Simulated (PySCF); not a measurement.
**C₄H₉BGeO₂ (SMILES OB(O)C1=C[CH2][GeH2][CH2]1): density, localisation and related maps**

```yaml
atoms:
  - { symbol: O, position_ang: [2.4930, 1.4387, -0.1128] }
  - { symbol: B, position_ang: [1.9672, 0.1789, -0.1933] }
  - { symbol: O, position_ang: [2.7220, -0.9396, -0.4175] }
  - { symbol: C, position_ang: [0.4218, 0.0224, -0.0229] }
  - { symbol: C, position_ang: [-0.1646, -1.1876, -0.1468] }
  - { symbol: C, position_ang: [-1.6483, -1.3651, 0.0046] }
  - { symbol: Ge, position_ang: [-2.2743, 0.4845, 0.2823] }
  - { symbol: C, position_ang: [-0.4508, 1.2231, 0.2747] }
  - { symbol: H, position_ang: [3.4450, 1.4940, -0.2326] }
  - { symbol: H, position_ang: [3.6654, -0.7854, -0.5157] }
  - { symbol: H, position_ang: [0.4570, -2.0651, -0.3615] }
  - { symbol: H, position_ang: [-2.0939, -1.8455, -0.8822] }
  - { symbol: H, position_ang: [-1.8880, -2.0197, 0.8601] }
  - { symbol: H, position_ang: [-3.1529, 1.0021, -0.8745] }
  - { symbol: H, position_ang: [-3.0391, 0.6826, 1.6060] }
  - { symbol: H, position_ang: [-0.3158, 2.0160, -0.4779] }
  - { symbol: H, position_ang: [-0.1835, 1.6806, 1.2415] }
```

Geometry: PBE0-D3(BJ)/def2-SVP.

The calculation used PySCF, wB97X-D/def2-SVPD, SCF density, gas phase.

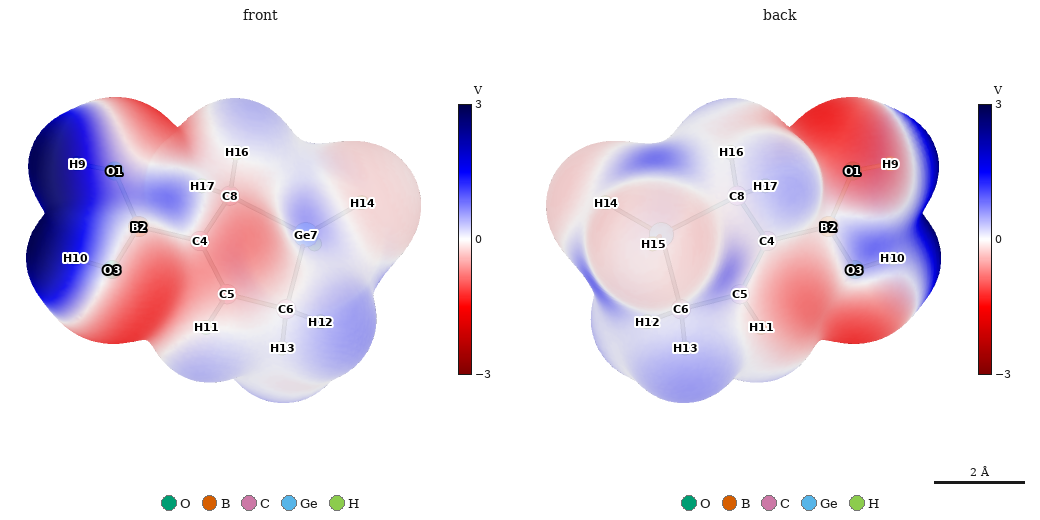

Figure 1. The electrostatic potential painted on the density surface at 0.002 e/bohr³, seen from the front and from behind; the colour scale runs from red (negative) to blue (positive).

**Where is the surface potential most negative and most positive?**

The most negative region (about −1.3 V) lies over O1, the most positive (about +2.9 V) over H9 and H10. O1 is a likely acceptor of a hydrogen bond.

**What dipole moment does the calculation give?**

Its dipole moment is 2.54 D.

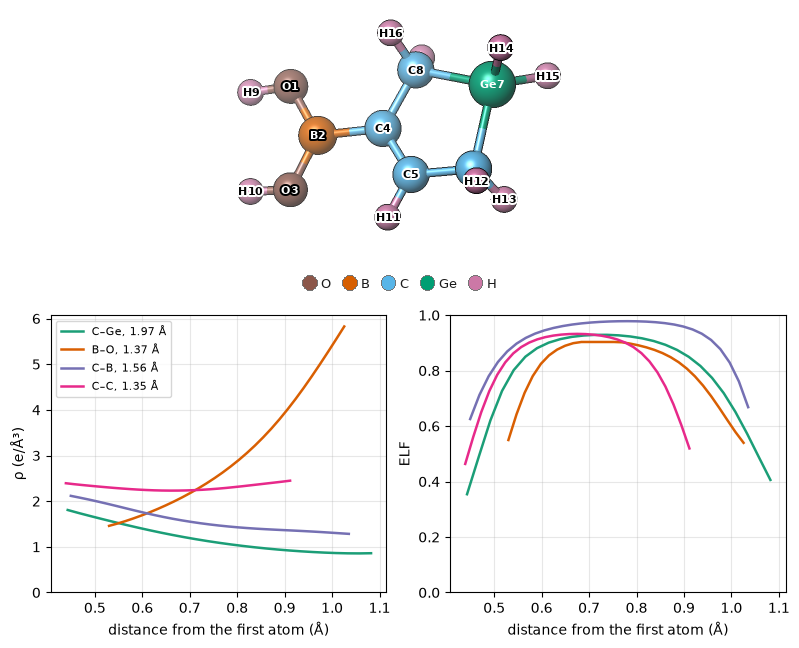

Figure 2. Electron density and electron localisation function along straight lines between neighbouring atoms. The curves leave out the atomic cores. The structure is drawn too.

**Compare the contacts.**

C–Ge (1.97 Å): the density is about 0.87 e/Å³ at the midpoint; the ELF peaks at about 0.95 in the valence shell of C, 0.7 Å from its nucleus, and is about 0.70 at the midpoint.
B–O (1.37 Å): ρ is about 2.1 e/Å³ halfway; the ELF peaks at about 0.90 between the atoms; a short, strongly polar bond.
C–B (1.56 Å): the density is about 1.4 e/Å³ at the midpoint; the ELF peaks at about 1 between the atoms (a covalent bond).
C–C (1.35 Å): ρ is about 2.2 e/Å³ halfway; the ELF peaks at about 0.95 between the atoms, as expected for a covalent bond.

Run time: the TDDFT wB97X-D/def2-SVPD run behind this (17 atoms in its input) needed 4.2 min (wall time) on one thread of Arm Neoverse V2, with a peak memory of 1.4 GiB. The host was shared with other jobs, which can slow a run.
